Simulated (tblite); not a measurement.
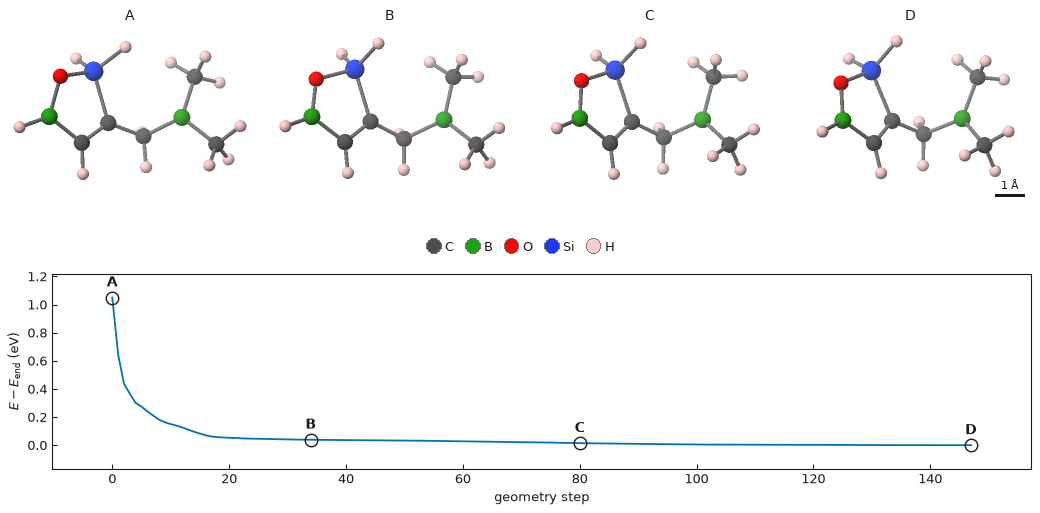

Frames of a relaxation of C5H12B2OSi, marked on the history of the run. The picture is a ball-and-stick view, seen at a tilt.

Theory: tblite 0.8.0, GFN2-xTB geometry optimisation, gas phase. 

### What happens along the run?

The atom that moves furthest after the best rigid fit is an H atom (1.03 Å). Largest moves by element: H 1.03 Å, B 0.56 Å, C 0.49 Å, O 0.34 Å, Si 0.16 Å. Among the contacts that change: B–O 1.460 → 1.359 Å, O–Si 1.747 → 1.649 Å, C–H 1.138 → 1.087 Å, B–C 1.614 → 1.575 Å. Bond angles that change, for instance: B–O–Si 101.6° → 114.9°, B–C–C 112.9° → 105.0°, B–C–H 105.4° → 112.9°. Among other motions, torsion angles change about B–O by about 25°, O–Si by about 25°, C–C by about 20°. Over 147 geometry steps the energy falls by 1.050 eV. The run took 1.3 s on 1 thread of Arm Neoverse V1, on a shared host. From step 0 to 34: O and H atoms move most (0.45 Å), energy −1.011 eV. From step 34 to 80: H atoms move most (0.56 Å), energy −0.024 eV. From step 80 to 147: an H atom moves most (0.34 Å), energy −0.014 eV.

```tsv
step	E − E(0), eV
0	0.0000
1	-0.4054
2	-0.6130
3	-0.6834
4	-0.7498
5	-0.7758
6	-0.8102
7	-0.8394
8	-0.8683
9	-0.8872
10	-0.9000
17	-0.9887
24	-1.0039
32	-1.0105
39	-1.0135
46	-1.0154
53	-1.0183
60	-1.0226
68	-1.0276
75	-1.0315
82	-1.0373
89	-1.0403
97	-1.0439
104	-1.0461
111	-1.0466
118	-1.0470
125	-1.0482
133	-1.0495
140	-1.0499
147	-1.0502
```
